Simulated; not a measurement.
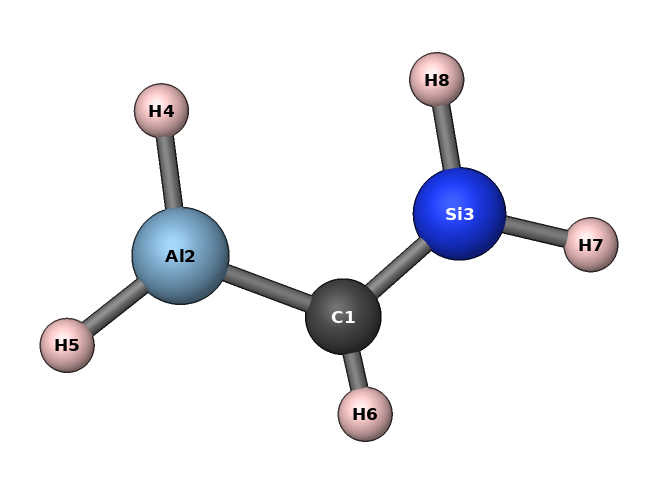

The questions are on Mulliken charges. The geometry was computed by an optimisation with PBE0-D4/def2-TZVP. No frequency run is at hand to confirm it as a minimum. Method: RKS PBE0-D4/def2-TZVP.

List the Mulliken charges.

| atom | value (e) |
| --- | --- |
| C1 | −0.46 |
| Al2 | 0.34 |
| Si3 | 0.16 |
| H4 | −0.11 |
| H5 | −0.11 |
| H6 | 0.15 |
| H7 | 0.00 |
| H8 | 0.02 |

Mulliken values depend strongly on the basis set and can even reverse the polarity of a bond.

Cost: the PBE0-D4/def2-TZVP run behind this (8 atoms in its input) needed 17 s (wall time) on 2 threads of Arm Neoverse V1. The host was shared, and the program was a development build.
